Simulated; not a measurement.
# Simulated STM of Au(111)-(2x2)-Sb surface alloy, part 2 of 3

What would an STM show on Au(111)-(2x2)-Sb surface alloy at several biases?

Plane-wave DFT, LDA, built-in PAW (the session's first sound run).

So far, work function, upper face (eV): step 2 (relaxation) 4.98.

## 3. Band densities for the images

This step: plane-wave DFT, LDA, built-in PAW; Tersoff-Hamann images.

In the Tersoff-Hamann model the current follows the density of the states between the Fermi level and the bias, at the tip's place. That density is a faint tail, so the mesh is dense, empty bands are added and converged tightly, and narrow windows give the spectrum.

input.yaml

```yaml
crystal:
  lattice:
    - [5.7699913345, 0.0, 0.0]
    - [2.8849956672, 4.9969590753, 0.0]
    - [0.0, 0.0, 24.4147672949]
  atoms:
    - { symbol: Au, position: [0.0, 0.0, 0.3481499495] }
    - { symbol: Au, position: [0.0, 0.5, 0.3481499495] }
    - { symbol: Au, position: [0.5, 0.0, 0.3481499495] }
    - { symbol: Au, position: [0.5, 0.5, 0.3481499495] }
    - { symbol: Au, position: [0.1666666667, 0.1666666667, 0.4446320936] }
    - { symbol: Au, position: [0.1666666667, 0.6666666667, 0.4446320936] }
    - { symbol: Au, position: [0.6666666667, 0.1666666667, 0.4446320936] }
    - { symbol: Au, position: [0.6666666667, 0.6666666667, 0.4446320936] }
    - { symbol: Au, position: [0.3350902015, 0.3350902015, 0.5393183356] }
    - { symbol: Au, position: [0.3350902015, 0.829819597, 0.5393183356] }
    - { symbol: Au, position: [0.829819597, 0.3350902015, 0.5393183356] }
    - { symbol: Au, position: [0.8333333333, 0.8333333333, 0.5387951872] }
    - { symbol: Au, position: [-0.0003726047, -0.0003726047, 0.6346609784] }
    - { symbol: Au, position: [-0.0003726047, 0.5007452094, 0.6346609784] }
    - { symbol: Au, position: [0.5007452094, -0.0003726047, 0.6346609784] }
    - { symbol: Sb, position: [0.5, 0.5, 0.6468422775] }
kpoints:
  mp_grid: { grid: [12, 12, 1] }
hamiltonian:
  xc: lda
scf:
  occupations: { method: fermi_dirac, width: 0.05 }
  convergence: { dr2_threshold: 1.0e-09 }
  n_extra_bands: 31
efield:
  axis: 3
  dipole_correction: true
  ramp_position: 0.97
  ramp_width: 0.06
output:
  band_densities:
    - { e_range: [-0.2, 0] }
    - { e_range: [-0.7, 0] }
    - { e_range: [-1.5, 0] }
    - { e_range: [0, 0.2] }
    - { e_range: [0, 0.7] }
    - { e_range: [0, 1.5] }
    - { e_range: [-2.0, -1.8] }
    - { e_range: [-1.8, -1.6] }
    - { e_range: [-1.6, -1.4] }
    - { e_range: [-1.4, -1.2] }
    - { e_range: [-1.2, -1.0] }
    - { e_range: [-1.0, -0.8] }
    - { e_range: [-0.8, -0.6] }
    - { e_range: [-0.6, -0.4] }
    - { e_range: [-0.4, -0.2] }
    - { e_range: [0.2, 0.4] }
    - { e_range: [0.4, 0.6] }
    - { e_range: [0.6, 0.8] }
    - { e_range: [0.8, 1.0] }
    - { e_range: [1.0, 1.2] }
    - { e_range: [1.2, 1.4] }
    - { e_range: [1.4, 1.6] }
    - { e_range: [1.6, 1.8] }
    - { e_range: [1.8, 2.0] }
  band_residual_tolerance: 0.0001
  dos: { projected: true, e_range: [-5, 4] }
  write_potential: true
  write_density: true
  volumetric_format: npy
```

Launch:

```
> dft run input.yaml --threads 4 --pin off --max-ram 12288MiB --backend cpu --events-out ev --progress --plain --runs-dir out
```

Numbers of over 12 decimals in the logs are rounded to 6 here.

What it wrote:

```text
[...]
Crystal: 16 atoms, lattice volume = 703.937 Å³
Basis set: ecut = 420 eV, 13821 PW (Γ)
Bands: 181, of which v1, the nominal top of the filled ones, is band 150 counted from 1 (149 counted from 0)
Symmetry: 6 space group operations
[...]
k-points: 19 of 144 (time reversal used)
[...]
SCF iter   1: F=—  HF=-199306.520687 eV  |F-HF|=—  |Δ(HF+E_count)|=         —  Δρ=5.75e-3  dr2=1.16e0  ethr=1.77e-3  p=0.031 e·Å  D=7.93e-3 V/Å  ΔV_dip=-0.19 eV  dr2_dipole=1.75e-1  V_vac-E_F(+/−)=4.80/4.99 eV  ⟨swp⟩=8.5  Hψ=15395  notcnv=0  defer=234
[...]
SCF iter  10: F=-199306.418190 eV  HF=-199306.418190 eV  |F-HF|=3.46e-9  |Δ(HF+E_count)|=   1.47e-8  Δρ=3.67e-7  dr2=6.89e-10  ethr=1.00e-12  p=0.092 e·Å  D=2.36e-2 V/Å  ΔV_dip=-0.58 eV  dr2_dipole=8.81e-12  V_vac-E_F(+/−)=4.99/5.57 eV  ⟨swp⟩=24.7  Hψ=18769  notcnv=0
SCF 1 converged in 10 iterations: F = -199306.418190 eV  dr2 = 6.89e-10
[...]
SCF converged after 10 iterations
Free energy (F): -199306.418190 eV
[...]
Internal energy: -199306.377997 eV  (E = F + TS)
E sigma→0 (E₀):  -199306.398094 eV
Entropy (-TS):   -0.040193 eV (-2.512 meV/atom)
Fermi energy:    4.617470 eV
Dipole field:    D = 0.023633 V/Å  (p = 0.091937 e·Å, saw-weighted, corrected)
Work function:   Φ+ = 4.9948 eV   Φ− = 5.5718 eV
[...]
--- Band table (eV; the first three rows and the last of 19) ---
  k-point 0: bands = [... 146 lower, 3.3176, 4.0388, 4.5312, 4.7427, 4.7427, 5.4336, 5.4907, 5.4907, ... 27 higher]
  k-point 1: bands = [... 146 lower, 3.5955, 4.1327, 4.2811, 4.4444, 4.7085, 4.9063, 5.3279, 5.4158, ... 27 higher]
  k-point 2: bands = [... 146 lower, 3.3642, 3.7455, 4.3280, 4.5380, 4.6335, 4.6926, 5.1109, 5.4896, ... 27 higher]
  k-point 18: bands = [... 146 lower, 2.9626, 3.4094, 3.4951, 4.5507, 5.2870, 5.4464, 5.7207, 6.4474, ... 27 higher]
--- Band densities, each state counted as filled ---
  window                                       electrons  max residual (eV)  cut levels
  e_range: [-0.2, 0]                            0.791667             2.2e-6           0
  e_range: [-0.7, 0]                            3.555556             2.2e-6           0
  e_range: [-1.5, 0]                            8.125000             2.2e-6           0
  e_range: [0, 0.2]                             1.361111             2.9e-5           0
  e_range: [0, 0.7]                             4.097222             3.3e-5           0
  e_range: [0, 1.5]                             8.375000             3.3e-5           0
  e_range: [-2, -1.8]                           5.930556             1.9e-6           0
  e_range: [-1.8, -1.6]                         3.277778             1.7e-6           0
  e_range: [-1.6, -1.4]                         1.111111             1.8e-6           0
  e_range: [-1.4, -1.2]                         1.333333             1.9e-6           0
  e_range: [-1.2, -1]                           1.111111             2.0e-6           0
  e_range: [-1, -0.8]                           0.916667             1.9e-6           0
  e_range: [-0.8, -0.6]                         1.291667             2.1e-6           0
  e_range: [-0.6, -0.4]                         1.222222             2.1e-6           0
  e_range: [-0.4, -0.2]                         0.916667             2.1e-6           0
  e_range: [0.2, 0.4]                           1.125000             3.3e-5           0
  e_range: [0.4, 0.6]                           1.083333             3.2e-5           0
  e_range: [0.6, 0.8]                           0.861111             3.2e-5           0
  e_range: [0.8, 1]                             1.486111             3.3e-5           0
  e_range: [1, 1.2]                             0.625000             2.6e-5           0
  e_range: [1.2, 1.4]                           1.208333             3.0e-5           0
  e_range: [1.4, 1.6]                           1.041667             2.2e-5           0
  e_range: [1.6, 1.8]                           1.083333             3.2e-5           0
  e_range: [1.8, 2]                             0.888889             2.0e-5           0
```

It took 1.7 min on 4 threads of Arm Neoverse V2, shared host; peak memory 4 GiB.

Reading the cycles: dr2 is the Hartree energy of the density residual (eV), the measure of convergence; HF is the Harris–Foulkes estimate of the energy, which meets the free energy F at convergence.

This step gave:

* energy at zero smearing: -199306.3981 eV
* work function, upper face: 4.995 eV
* work function, lower face: 5.572 eV
* dipole along the normal: 0.09194 e·Å
* decay constant at -0.2 V: 1.255 Å⁻¹
* decay constant at -0.7 V: 1.275 Å⁻¹
* decay constant at -1.5 V: 1.294 Å⁻¹
* decay constant at +0.2 V: 1.223 Å⁻¹
* decay constant at +0.7 V: 1.200 Å⁻¹
* decay constant at +1.5 V: 1.131 Å⁻¹
* step between the vacuum levels: -0.5770 eV

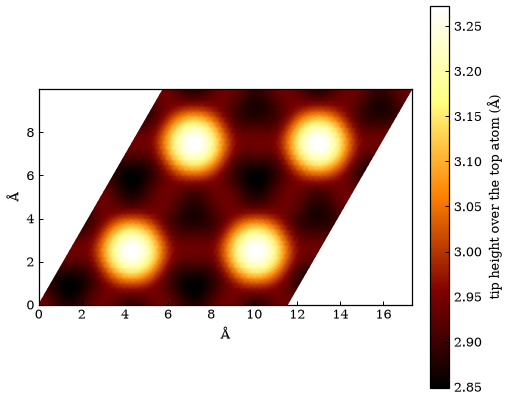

Tip height over the top atom over a1 and a2. Constant current at the density 1.852e-04 e/Å^3, sample bias +0.7 V. The cell is repeated, with its origin at the lower left corner.

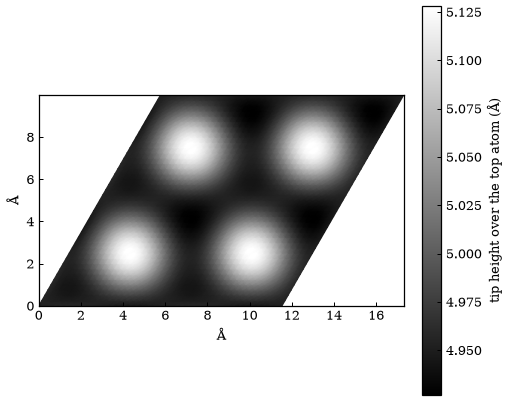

Tip height over the top atom over a1 and a2. Constant current at the density 1.534e-06 e/Å^3, sample bias +0.7 V. The cell is repeated, with its origin at the lower left corner.

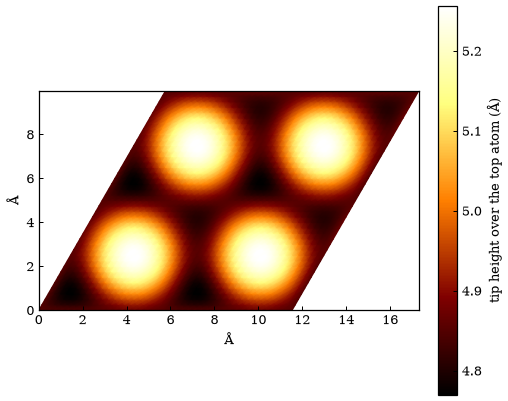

Tip height over the top atom over a1 and a2. Constant current at the density 2.498e-07 e/Å^3, sample bias -0.2 V. The cell is repeated, with its origin at the lower left corner.

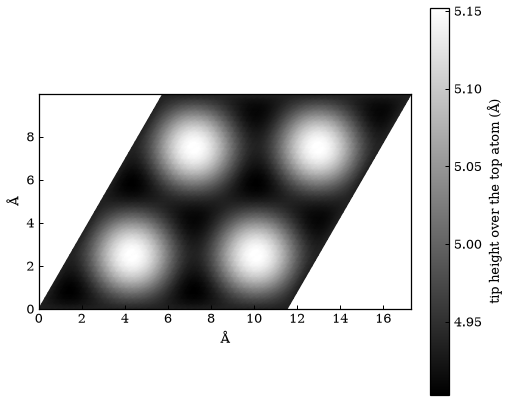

Tip height over the top atom over a1 and a2. Constant current at the density 1.300e-06 e/Å^3, sample bias -1.5 V. The cell is repeated, with its origin at the lower left corner.

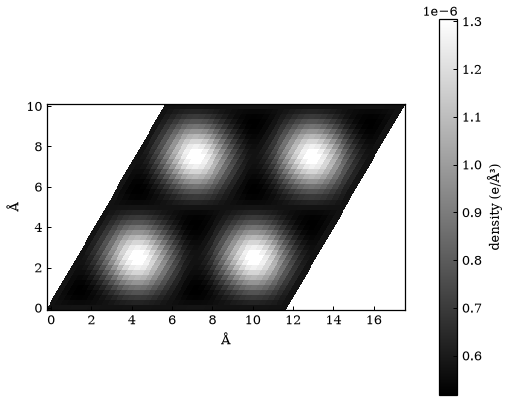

Density over a1 and a2. Constant height 5 Å over the top atom, sample bias -0.7 V. The cell is repeated, with its origin at the lower left corner.

Table of local density of states 4 A over the top atom by energy, zero at the Fermi level; values in e/(Å³ eV):

```
energy (eV)  mean over the cell  over Sb (atom 16)  over Au (atom 13)
      -1.90              5.1e-6             6.1e-6             5.1e-6
      -1.70              7.0e-6             8.1e-6             7.3e-6
      -1.50              5.7e-6             6.4e-6             5.8e-6
      -1.30              6.7e-6             6.6e-6             7.1e-6
      -1.10              1.0e-5             1.8e-5             8.8e-6
      -0.90              9.7e-6             1.0e-5             9.7e-6
      -0.70              1.3e-5             2.0e-5             1.2e-5
      -0.50              1.4e-5             3.3e-5             9.9e-6
      -0.30              1.4e-5             2.6e-5             1.1e-5
      -0.10              1.6e-5             3.9e-5             9.7e-6
       0.10              1.1e-5             1.2e-5             1.1e-5
       0.30              3.1e-5             4.0e-5             3.0e-5
       0.50              2.9e-5             4.4e-5             2.6e-5
       0.70              2.5e-5             7.7e-5             1.2e-5
       0.90              3.9e-5             7.5e-5             2.9e-5
       1.10              1.7e-5             9.6e-6             2.0e-5
       1.30              6.7e-5             1.4e-4             4.8e-5
       1.50              6.4e-5             1.4e-4             4.3e-5
       1.70              4.1e-5             4.2e-5             4.4e-5
       1.90              3.9e-5             7.7e-5             2.9e-5
```

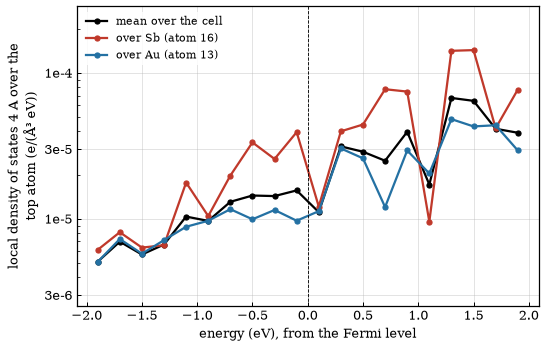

Local density of states 4 A over the top atom against energy.

States from -0.7 to 0 eV. The planar mean of the window's density by height over the top atom:

```
height over the top atom (Å)  planar mean of the window's density (e/Å³)
                        1.50                                     0.00404
                        1.75                                     0.00238
                        2.00                                     0.00136
                        2.25                                      7.6e-4
                        2.50                                      4.2e-4
                        2.75                                      2.3e-4
                        3.00                                      1.2e-4
                        3.25                                      6.5e-5
                        3.50                                      3.5e-5
                        3.75                                      1.8e-5
                        4.00                                      9.7e-6
                        4.25                                      5.1e-6
                        4.50                                      2.7e-6
                        4.75                                      1.4e-6
                        5.00                                      7.4e-7
                        5.25                                      3.9e-7
                        5.50                                      2.1e-7
                        5.75                                      1.1e-7
                        6.00                                      5.7e-8
                        6.25                                      3.0e-8
                        6.50                                      1.6e-8
                        6.75                                      8.5e-9
                        7.00                                      4.5e-9
```

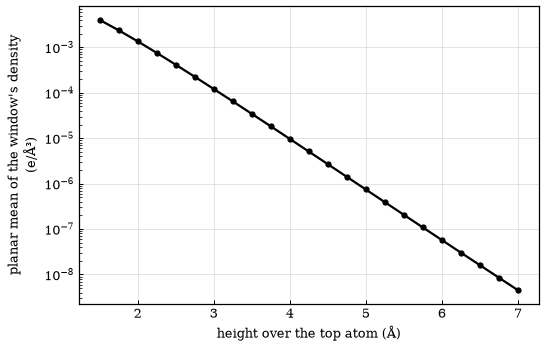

Planar mean of the window's density against height over the top atom.

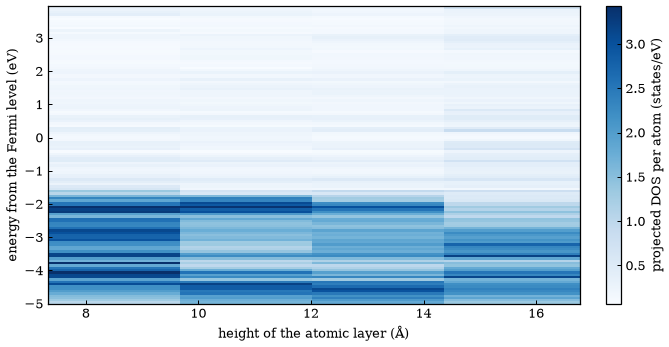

Projected DOS per atom over height of the atomic layer and energy from the Fermi level. Layers: Au4 Au4 Au4 SbAu3 from below.

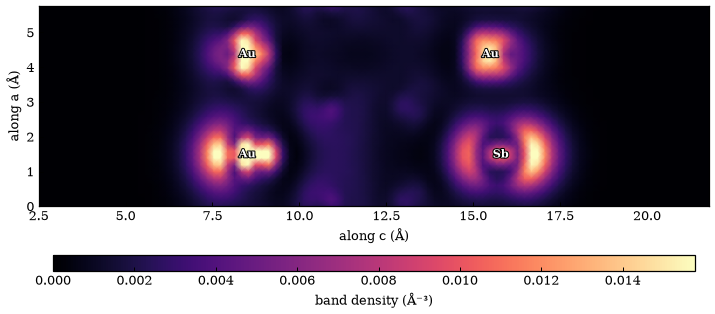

Band density in the ca plane at fractional y = 0.500, with atoms of Au and Sb within 0.2 Å of it. The map starts off the cell's origin, so that atoms lie inside it. The far vacuum is left out of the map.

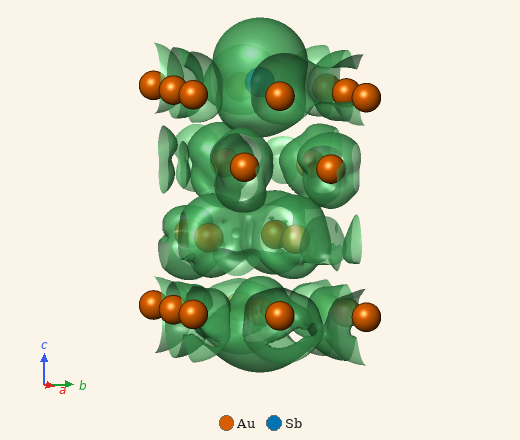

Surface of band density = 0.0018 Å⁻³, which holds about 70 % of the integral of its size.

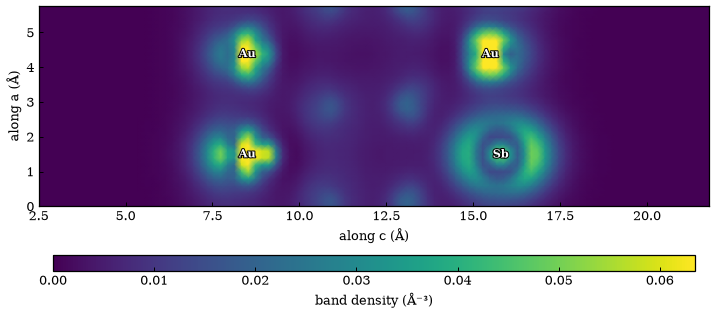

Band density in the ca plane at fractional y = 0.500, with atoms of Au and Sb within 0.2 Å of it. The map starts off the cell's origin, so that atoms lie inside it. The far vacuum is left out of the map.

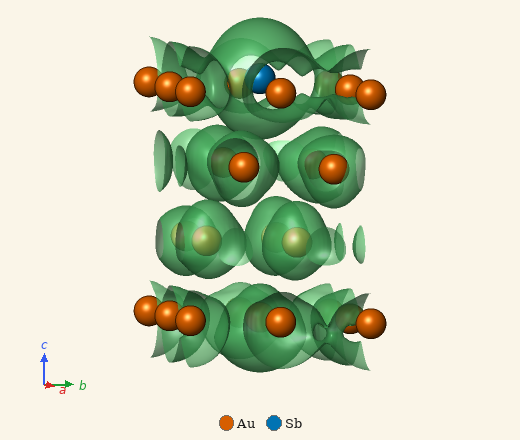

Surface of band density = 0.0085 Å⁻³, which holds about 70 % of the integral of its size.

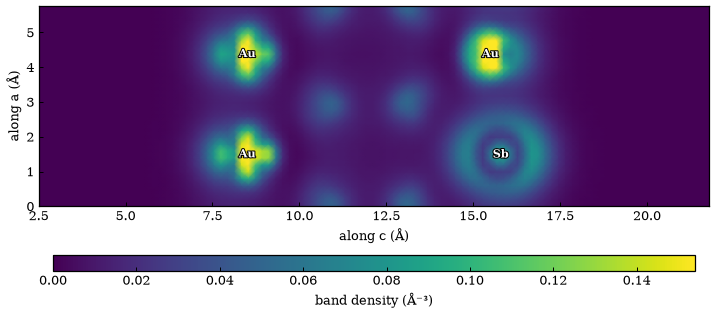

Band density in the ca plane at fractional y = 0.500, with atoms of Au and Sb within 0.2 Å of it. The map starts off the cell's origin, so that atoms lie inside it. The far vacuum is left out of the map.

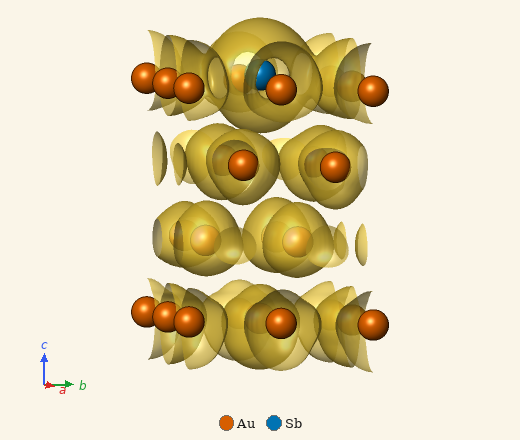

Surface of band density = 0.02 Å⁻³, which holds about 70 % of the integral of its size.

By hand: a state at energy E under a flat barrier decays with κ = 0.512 √(barrier in eV) Å⁻¹. For the window at +0.2 V the mean barrier is 4.99 − (+0.10) = 4.89 eV, so κ = 1.13 Å⁻¹ for states at the zone centre; the fit gives 1.22 Å⁻¹. It is larger, as for states with momentum along the surface, which decay faster.

Over the biases and setpoints the corrugation runs from 0.17 to 0.99 Å.

## 4. The same run with other settings

A run with a changed input: it repeats the earlier run that gave the images with kpoints.mp_grid.grid from [12, 12, 1] to [3, 3, 1]; its output block differs too.

input.yaml, the sections that differ from step 3:

```yaml
kpoints:
  mp_grid: { grid: [3, 3, 1] }
output:
  band_densities: [{ e_range: [-0.7, 0] }, { e_range: [0, 0.7] }]
  write_potential: true
  write_density: true
  volumetric_format: npy
# crystal, hamiltonian, scf, efield: as in step 3
```

What it wrote:

```text
[...]
Crystal: 16 atoms, lattice volume = 703.937 Å³
Basis set: ecut = 420 eV, 13821 PW (Γ)
Bands: 181, of which v1, the nominal top of the filled ones, is band 150 counted from 1 (149 counted from 0)
Symmetry: 6 space group operations
[...]
k-points: 3 of 9 (time reversal used)
[...]
SCF iter   1: F=—  HF=-199306.521976 eV  |F-HF|=—  |Δ(HF+E_count)|=         —  Δρ=5.92e-3  dr2=8.85e-1  ethr=1.77e-3  p=0.031 e·Å  D=7.93e-3 V/Å  ΔV_dip=-0.19 eV  dr2_dipole=6.94e-3  V_vac-E_F(+/−)=4.74/4.93 eV  ⟨swp⟩=8.3  Hψ=2422  notcnv=0  defer=37
[...]
SCF iter  16: F=-199306.415900 eV  HF=-199306.415900 eV  |F-HF|=5.82e-10  |Δ(HF+E_count)|=  1.16e-10  Δρ=1.91e-7  dr2=5.28e-10  ethr=1.00e-12  p=0.073 e·Å  D=1.87e-2 V/Å  ΔV_dip=-0.46 eV  dr2_dipole=1.64e-12  V_vac-E_F(+/−)=5.04/5.49 eV  ⟨swp⟩=19.0  Hψ=2467  notcnv=0
SCF 1 converged in 16 iterations: F = -199306.415900 eV  dr2 = 5.28e-10
[...]
SCF converged after 16 iterations
Free energy (F): -199306.415900 eV
[...]
Internal energy: -199306.303214 eV  (E = F + TS)
E sigma→0 (E₀):  -199306.359557 eV
Entropy (-TS):   -0.112686 eV (-7.043 meV/atom)
Fermi energy:    4.641520 eV
Dipole field:    D = 0.018673 V/Å  (p = 0.072643 e·Å, saw-weighted, corrected)
Work function:   Φ+ = 5.0353 eV   Φ− = 5.4912 eV
[...]
--- Band table (eV) ---
  k-point 0: bands = [... 146 lower, 3.3567, 3.9903, 4.5480, 4.7264, 4.7264, 5.4326, 5.4915, 5.4915, ... 27 higher]
  k-point 1: bands = [... 146 lower, 3.6754, 3.7310, 3.8563, 4.6139, 4.6314, 5.2078, 5.7030, 5.8061, ... 27 higher]
  k-point 2: bands = [... 146 lower, 2.9519, 3.4023, 3.4933, 4.5517, 5.2803, 5.4389, 5.7787, 6.4991, ... 27 higher]
--- Band densities, each state counted as filled ---
  window                                       electrons  max residual (eV)  cut levels
  e_range: [-0.7, 0]                            3.555556             2.7e-6           0
  e_range: [0, 0.7]                             2.222222             8.6e-5           0
```

The job ended after 18 s (4 threads; peak memory 1.8 GiB; 70 s of CPU time).

```
                                    quantity  this run  earlier run  difference
              work function, upper face (eV)     5.035        4.995       0.040
              work function, lower face (eV)     5.491        5.572      -0.081
               dipole along the normal (e·Å)   0.07264      0.09194      -0.019
              decay constant at -0.7 V (Å⁻¹)     1.239        1.275      -0.036
corrugation at -0.7 V, setpoint from 3 Å (Å)    0.9372       0.6761        0.26
              decay constant at +0.7 V (Å⁻¹)     1.284        1.200       0.084
corrugation at +0.7 V, setpoint from 3 Å (Å)     1.298       0.4363        0.86
```

What moves beyond 0.01 in its unit (for the dipole 0.5 % and 5e-5 e·Å, for corrugations under 0.1 Å a tenth of their size): corrugation at +0.7 V, setpoint from 3 Å (+0.862 Å), dipole along the normal (-0.0193 e·Å), corrugation at -0.7 V, setpoint from 3 Å (+0.261 Å), decay constant at +0.7 V (+0.084 Å⁻¹) and work function, lower face (-0.0806 eV), among others.

The change shows in the results, which are not taken further.

[end of part 2 of 3]

[Logs are printed without paths, hosts, clocks, repeated set-up lines and the standing remarks that a program may print on its own settings, such as how far it seeks lower states.]

[Hosts, paths, dates, database ids (printed as entryN), source tags and the programs' standing remarks are cut or masked in the printed files.]
